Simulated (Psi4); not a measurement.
**SnBr₄ (charge +1): energy and gradient calculation**

- system: SnBr₄, charge +1, multiplicity 2
- method: PBE/def2-SVP, UKS (Psi4 1.11)

The run did not end well. The geometry is that of the parent species in another charge or spin state. The geometry comes from this level: PBE0-D4/def2-TZVP.

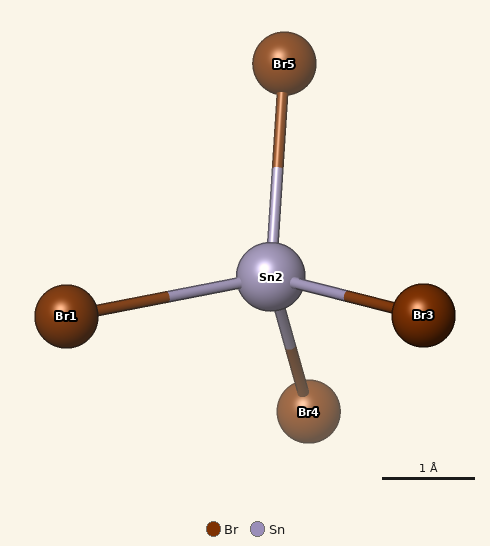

Figure 1. The structure (ball-and-stick view, seen at a tilt; atoms are numbered from 1 in the order of the input). Sticks mark near contacts. Bond lengths as drawn: Br–Sn 2.45 Å.

Input file (br4sn.in)
```
memory 2200 mb

molecule {
  1 2
  Br    -2.10277385     0.02345150     4.11525658
  Sn    -0.00007559     0.00001890     0.00005669
  Br     3.90925754    -2.44842365     0.28155030
  Br    -2.79263727    -1.91321542    -3.14605385
  Br     0.98621027     4.33816868    -1.25079082
  units bohr
  symmetry c1
  no_reorient
  no_com
}

set {
  basis def2-SVP
  reference uks
  puream true
  e_convergence 1e-09
  d_convergence 1e-06
  scf_type df
  dft_radial_points 99
  dft_spherical_points 590
  maxiter 150
  level_shift 0.3
  level_shift_cutoff 1e-09
}

e, wfn = gradient('pbe', return_wfn=True)
```

Run on 1 thread of AMD EPYC (Zen 3), 32 GiB of memory available, shared host.

Launch command:
```bash
psi4 -n 1 br4sn.in br4sn.out
```

Output
```
Psi4 1.11 release

gradient() will perform analytic gradient computation.

   => Loading Basis Set <=

    Name: DEF2-SVP
    Role: ORBITAL
    Keyword: BASIS

    !!!  WARNING: ECP capability is in beta. Please check occupations closely.  !!!

         ---------------------------------------------------------
                                   SCF
                              UKS Reference
                        1 Threads,   2098 MiB Core
         ---------------------------------------------------------

  ==> Geometry <==

    Molecular point group: c1
    Full point group: C1

    Geometry (in Bohr), charge = 1, multiplicity = 2:

       Center              X                  Y                   Z               Mass
    ------------   -----------------  -----------------  -----------------  -----------------
         BR          -2.102773850000     0.023451500000     4.115256580000    78.918337600000
         SN          -0.000075590000     0.000018900000     0.000056690000   119.902201630000
         BR           3.909257540000    -2.448423650000     0.281550300000    78.918337600000
         BR          -2.792637270000    -1.913215420000    -3.146053850000    78.918337600000
         BR           0.986210270000     4.338168680000    -1.250790820000    78.918337600000

  Running in c1 symmetry.

  Rotational constants: A =      0.01339  B =      0.01339  C =      0.01339 [cm^-1]
  Rotational constants: A =    401.54905  B =    401.54071  C =    401.53433 [MHz]
  Nuclear repulsion = 1640.415703968555363

  Charge       = 1
  Multiplicity = 2
  Electrons    = 161
  Nalpha       = 81
  Nbeta        = 80

  ==> Algorithm <==

  SCF Algorithm Type is DF.
  DIIS enabled.
  MOM disabled.
  Fractional occupation disabled.
  Guess Type is SAD.
  Energy threshold   = 1.00e-09
  Density threshold  = 1.00e-06
  Integral threshold = 1.00e-12

  ==> Primary Basis <==

  Basis Set: DEF2-SVP
    Blend: DEF2-SVP
    Number of shells: 58
    Number of basis functions: 154
    Number of Cartesian functions: 168
    Spherical Harmonics?: true
    Max angular momentum: 2

  Core potential: DEF2-SVP
    Number of shells: 4
    Number of ECP primitives: 18
    Number of ECP core electrons: 28
    Max angular momentum: 3

  ==> DFT Potential <==

   => LibXC <=

    Version 7.1.2

   => Composite Functional: PBE <=

    PBE GGA Exchange-Correlation Functional

    Deriv               =              1
    GGA                 =           TRUE
    Meta                =          FALSE

    Exchange Hybrid     =          FALSE
    MP2 Hybrid          =          FALSE

   => Exchange Functionals <=

    1.0000     XC_GGA_X_PBE

   => Correlation Functionals <=

    1.0000     XC_GGA_C_PBE

   => LibXC Density Thresholds  <==

    XC_GGA_C_PBE:  1.00E-12
    XC_GGA_X_PBE:  1.00E-15

   => Molecular Quadrature <=

    Radial Scheme          =       TREUTLER
    Pruning Scheme         =           NONE
    Nuclear Scheme         =       TREUTLER

    Blocking Scheme        =         OCTREE
    BS radius alpha        =              1
    Pruning alpha          =              1
    Radial Points          =             99
    Spherical Points       =            590
    Total Points           =         267507
    Total Blocks           =           2115
    Max Points             =            256
    Max Functions          =            110
    Weights Tolerance      =       1.00E-15

   => Loading Basis Set <=

    Name: (DEF2-SVP AUX)
    Role: JKFIT
    Keyword: DF_BASIS_SCF

  ==> Integral Setup <==

  DFHelper Memory: AOs need 0.200 GiB; user supplied 0.936 GiB.
  SCF_SUBTYPE=INCORE selected. In-core MEM_DF algorithm will be used.
  Using in-core AOs.

  ==> MemDFJK: Density-Fitted J/K Matrices <==

    J tasked:                   Yes
    K tasked:                    No
    wK tasked:                   No
    Memory [MiB]:               958
    Algorithm:                 Core
    Schwarz Cutoff:           1E-12
    Mask sparsity (%):      19.9781
    Fitting Condition:        1E-10

   => Auxiliary Basis Set <=

  Basis Set: (DEF2-SVP AUX)
    Blend: DEF2-UNIVERSAL-JKFIT
    Number of shells: 286
    Number of basis functions: 1282
    Number of Cartesian functions: 1793
    Spherical Harmonics?: true
    Max angular momentum: 5

  Cached 100.0% of DFT collocation blocks in 0.601 [GiB].

  Minimum eigenvalue in the overlap matrix is 1.3090474319E-02.
  Reciprocal condition number of the overlap matrix is 3.6413870972E-03.
    Using symmetric orthogonalization.

  ==> Pre-Iterations <==

  SCF Guess: Superposition of Atomic Densities via on-the-fly atomic UHF (no occupation information).

   -------------------------
    Irrep   Nso     Nmo
   -------------------------
     A        154     154
   -------------------------
    Total     154     154
   -------------------------

  ==> Iterations <==

                           Total Energy        Delta E     RMS |[F,P]|

   @DF-UKS iter SAD: -10501.99770602150420   -1.05020e+04   0.00000e+00
   @DF-UKS iter   1: -10506.77385373381912   -4.77615e+00   1.80666e-02 DIIS/ADIIS/SHIFT
   @DF-UKS iter   2: -10507.30295355617272   -5.29100e-01   1.47356e-02 DIIS/ADIIS/SHIFT
   @DF-UKS iter   3: -10507.92926160900424   -6.26308e-01   1.25378e-03 DIIS/ADIIS/SHIFT
   @DF-UKS iter   4: -10507.94406670158787   -1.48051e-02   2.03214e-04 DIIS/ADIIS/SHIFT
   @DF-UKS iter   5: -10507.94492833832192   -8.61637e-04   1.02125e-04 DIIS/ADIIS/SHIFT
   @DF-UKS iter   6: -10507.94537417746869   -4.45839e-04   5.42794e-05 DIIS/SHIFT
   @DF-UKS iter   7: -10507.94566455225868   -2.90375e-04   4.36894e-05 DIIS/SHIFT
   @DF-UKS iter   8: -10507.94588783526706   -2.23283e-04   3.66806e-05 DIIS/SHIFT
   @DF-UKS iter   9: -10507.94603692209421   -1.49087e-04   3.86005e-05 DIIS/SHIFT
[... 131 lines of further cycles ...]
   @DF-UKS iter 141: -10507.94685866796681   -5.10910e-06   2.42226e-05 DIIS/SHIFT
   @DF-UKS iter 142: -10507.94686234442452   -3.67646e-06   2.52183e-05 DIIS/SHIFT
   @DF-UKS iter 143: -10507.94687235776473   -1.00133e-05   1.84421e-05 DIIS/SHIFT
   @DF-UKS iter 144: -10507.94687974294538   -7.38518e-06   1.43954e-05 DIIS/SHIFT
   @DF-UKS iter 145: -10507.94688671995027   -6.97700e-06   9.21794e-06 DIIS/SHIFT
   @DF-UKS iter 146: -10507.94689178515910   -5.06521e-06   8.08950e-06 DIIS/SHIFT
   @DF-UKS iter 147: -10507.94689625696992   -4.47181e-06   8.43807e-06 DIIS/SHIFT
   @DF-UKS iter 148: -10507.94690098430510   -4.72734e-06   7.74675e-06 DIIS/SHIFT
   @DF-UKS iter 149: -10507.94690569710110   -4.71280e-06   7.26757e-06 DIIS/SHIFT
   @DF-UKS iter 150: -10507.94691061687809   -4.91978e-06   5.72439e-06 DIIS/SHIFT

PsiException: Could not converge SCF iterations in 150 iterations.

  Failed to converge.

psi4.driver.p4util.exceptions.SCFConvergenceError: Could not converge SCF iterations in 150 iterations.

Printing out the relevant lines from the Psithon --> Python processed input file:
    core.set_global_option("DFT_RADIAL_POINTS", 99)
    core.set_global_option("DFT_SPHERICAL_POINTS", 590)
    core.set_global_option("MAXITER", 150)
    core.set_global_option("LEVEL_SHIFT", 0.3)
    core.set_global_option("LEVEL_SHIFT_CUTOFF", 1e-09)
--> e, wfn = gradient('pbe', return_wfn=True)

!-------------------------------------------------------!
!                                                       !
!  Could not converge SCF iterations in 150 iterations. !
!                                                       !
!-------------------------------------------------------!

    Psi4 run time: 0:03:50.08
```

What the run reported

```csv
quantity,value
outcome,not converged
wall time,3.9 min
peak memory,1.2 GiB
```

What went wrong

The run did not converge: “Could not converge SCF iterations in 150 iterations.” Its last values are not results. Further notes kept with the run: occupations held by overlap or a lasting level shift; may not be the lowest state.
